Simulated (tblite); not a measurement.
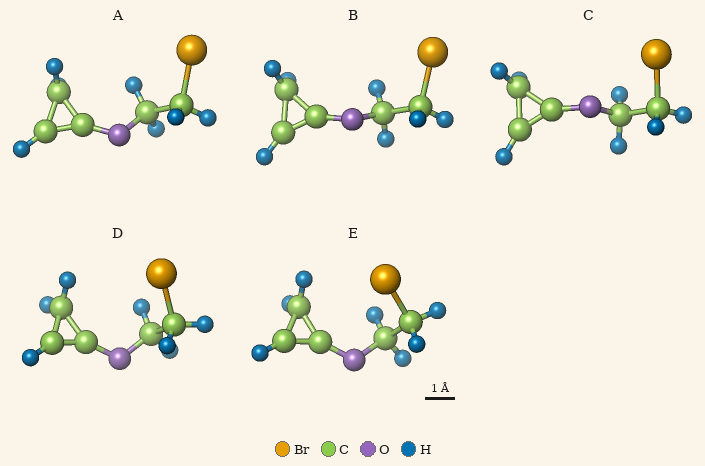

5 geometries from one relaxation of C$_{5}$H$_{7}$BrO, in shuffled order. A ball-and-stick model, seen face on.

Level of theory: GFN2-xTB geometry optimisation, gas phase (tblite 0.8.0). 

> Order the frames from highest to lowest energy.

C, B, A, D, E. They are steps 0, 77, 90, 117, 164, at +0.618 eV, +0.278 eV, +0.126 eV, +0.066 eV relative to the last. The energy falls by 0.618 eV in 164 geometry steps. The atom that moves furthest after the best rigid fit is an H atom (1.44 Å). By element the largest moves are H 1.44 Å, O 1.39 Å, Br 1.34 Å, C 0.54 Å. Among the contacts that change: C–O 1.396 → 1.330 Å, C–H 1.091 → 1.059 Å, C–C 1.326 → 1.298 Å, C–C 1.492 → 1.515 Å. Bond angles that change, for instance: Br–C–C 104.7° → 111.8°, C–C–O 104.9° → 111.5°, C–C–H 113.2° → 119.7°. Groups turn about C–O by about 105°, C–O by about 80°. Cost: 1.6 s on 1 thread of Arm Neoverse N1 (shared host).
